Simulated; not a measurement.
A series of calculations on GeH$_{2}$OClF

## 1. Relaxation

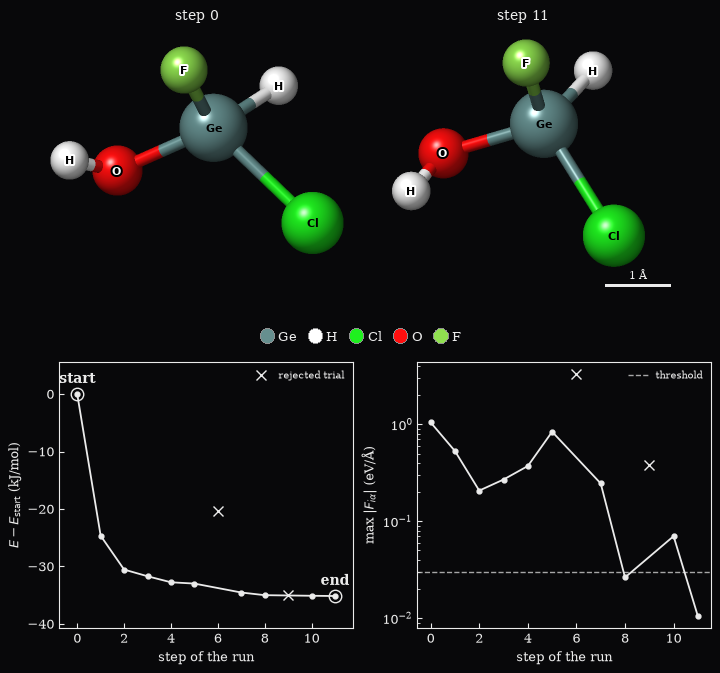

First and last geometry of a relaxation of GeH2OClF, with the history of the run. A ball-and-stick model, seen at a tilt.

The run was meant to prepare an end point of a later path (reaction) calculation, from a guessed geometry; whether the relaxed structure still is that end point isn't judged here.

Level of theory: RKS PBE-D4/def2-SVP. Set-up: no spin polarisation; force threshold 0.03 eV/Å; at most 50 steps.

Read the history and describe the run.

It converged. The largest move after the best rigid fit is that of an H atom, 0.54 Å. By element the largest moves are H 0.54 Å, Cl 0.47 Å, F 0.27 Å, O 0.27 Å, Ge 0.09 Å. Among the contacts that change: Cl–Ge 2.189 → 2.161 Å. Bond angles that change, for instance: H–Ge–Cl 87.2° → 113.2°, H–Ge–O 119.4° → 108.6°, H–Ge–F 117.0° → 110.2°. Among other motions, groups turn about Ge–O by about 55°. After 9 accepted moves (11 points after the start) the energy has fallen by 35.1 kJ/mol. The largest force component goes from 1 to 0.01 eV/Å. The line search rejected the trial steps at points 6, 9 of the run, counted from 0. The forces were under the threshold at step 8 (counted from 0), but the run went on from there.

```tsv
step	E − E(0), kJ/mol	largest force component, eV/Å	note
0	0.00	1.0492	
1	-24.65	0.5309	
2	-30.54	0.2074	
3	-31.70	0.2699	
4	-32.75	0.3720	
5	-32.98	0.8400	
6	-20.32	3.3247	rejected
7	-34.53	0.2459	
8	-34.99	0.0263	
9	-34.96	0.3857	rejected
10	-35.10	0.0702	
11	-35.14	0.0105
```

## 2. Relaxation

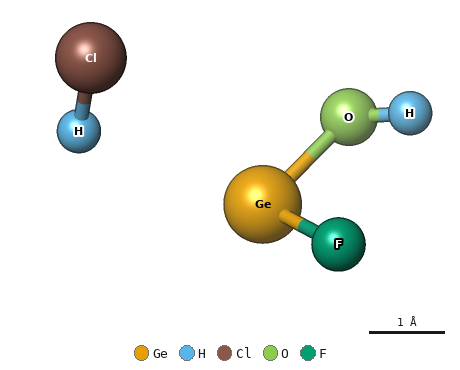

GeH2OClF, before the relaxation. A ball-and-stick model, seen at a tilt.

The run was meant to prepare an end point of a later path (reaction) calculation, from a guessed geometry; whether the relaxed structure still is that end point isn't judged here.

Computed with RKS PBE-D4/def2-SVP.

The input:
```yaml
crystal:
  periodic: [false, false, false]
  atoms:
    - { symbol: Ge, position_ang: [-0.822867, -0.092211, 0.456978] }
    - { symbol: H, position_ang: [1.619638, -0.083952, 1.723403] }
    - { symbol: Cl, position_ang: [2.572116, 0.111002, 0.803074] }
    - { symbol: O, position_ang: [-1.250085, 1.39838, -0.460133] }
    - { symbol: H, position_ang: [-1.434201, 1.200808, -1.404523] }
    - { symbol: F, position_ang: [-1.010101, -1.247025, -0.892999] }
basis:
  gaussian: { orbitals: def2-SVP }
hamiltonian:
  xc: pbe
  dispersion: d4
relax:
  f_tol: 0.03
  max_steps: 50
```

Run as
```bash
dft run input.yaml --threads 2 --pin off --max-ram 3072MiB --backend cpu --events-out ev --progress --plain --runs-dir out
```

Q: Where does the relaxation end?

A: Over 10 accepted moves (12 points after the start) the energy falls by 0.074 eV. Largest force component: 0.78 eV/Å at the start, 0.02 eV/Å at the end. The line search rejected the trial steps at points 1, 4 of the run, counted from 0. The largest move after the best rigid fit is that of Cl3, 0.46 Å. Largest moves by element: Cl 0.46 Å, H 0.45 Å, Ge 0.20 Å, F 0.13 Å, O 0.05 Å. Among the contacts that change: Ge1–Cl3 3.419 → 3.176 Å, H2–Cl3 1.339 → 1.299 Å.

The structure at the end:

```xyz
6

Ge   -1.0235   -0.1224    0.4796
H     2.0160   -0.0316    1.9235
Cl    2.1437    0.0539    0.6335
O    -1.3026    1.3927   -0.4589
H    -1.2642    1.2112   -1.4209
F    -0.8949   -1.2169   -0.9310
```

The end point in the same view:

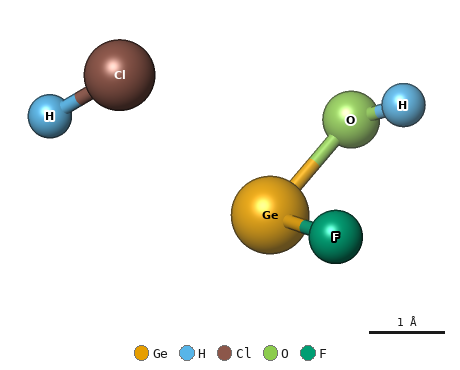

Limits of the set-up: the start holds two separate molecules, 2.8 Å apart at their closest, whose relative position is a soft coordinate.

## 3. Path

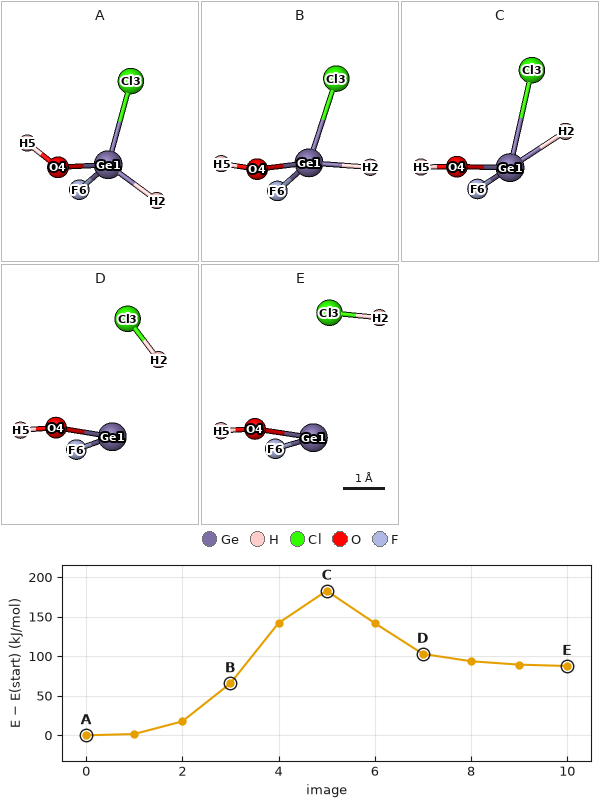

A search for the minimum-energy path of GeH$_{2}$OClF by the nudged elastic band. Images are numbered from 0 (start) to 10 (end). Frames A to E are images 0, 3, 5, 7, 10. The picture is a ball-and-stick view, seen at a tilt.

These are results of RKS PBE-D4/def2-SVP, not measurements. Settings: 9 movable images; climbing image; force threshold 0.03 eV/Å; iteration limit 60; starting path through a guess of the saddle point.

What happens along the path, and what is the barrier?

The energy climbs by 182.9 kJ/mol to image 5 and then falls by 95.2 kJ/mol, so the end point sits at +87.7 kJ/mol. Breaking: Ge1–Cl3 (2.16 → 2.50 at the top → 3.18 Å), Ge1–H2 (1.53 → 1.62 at the top → 3.37 Å). Forming: H2–Cl3 (3.11 → 1.79 at the top → 1.30 Å). The band converged in 12 iterations. The largest component of the band force went from 21 to 0.028 eV/Å. The climbing image converged on the top of the path. Its vibrational analysis gives one imaginary mode (908i cm⁻¹), as a transition state must have.

Cost: 2.3 min on 2 threads of Arm Neoverse V1, on a shared host, peak memory 0.13 GiB.
